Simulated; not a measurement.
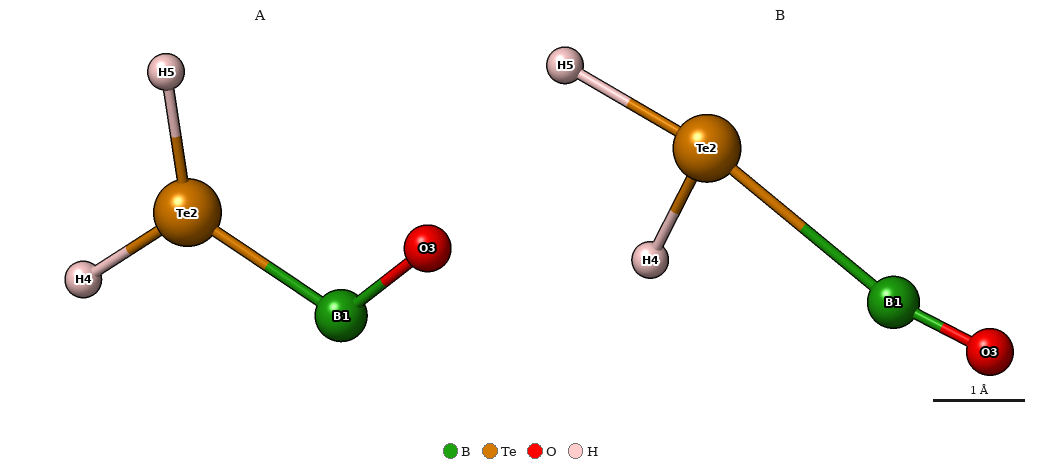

Two geometries of BH$_{2}$TeO (charge −1), drawn at one scale. One is the start of a relaxation, the other its converged end. The picture is a ball-and-stick view, seen at a tilt.

These are results of RKS PBE-D4/def2-SVPD, not measurements. Settings: force threshold 0.03 eV/Å; at most 250 steps.

### Which of the two is the end point?

Structure B is the relaxed one. It is one of the separated reactants of a reaction. The atom that moves furthest after the best rigid fit is H5 (1.51 Å). Largest moves by element: H 1.51 Å, O 1.27 Å, Te 0.79 Å, B 0.47 Å. Near-neighbour distances that change, for instance: B1–Te2 2.077 → 2.688 Å, B1–O3 1.500 → 1.240 Å, Te2–H5 1.690 → 1.863 Å, Te2–H4 1.690 → 1.674 Å. Among the angles between lasting bonds that change: Te2–B1–O3 111.0° → 165.3°, B1–Te2–H5 123.3° → 168.9°, H4–Te2–H5 121.5° → 85.4°. After 14 geometry steps the energy has fallen by 3.296 eV. Largest force component: 6.5 eV/Å at the start, 0.017 eV/Å at the end. Cost: 21 s on 2 threads of Arm Neoverse V2, with other jobs on the host.
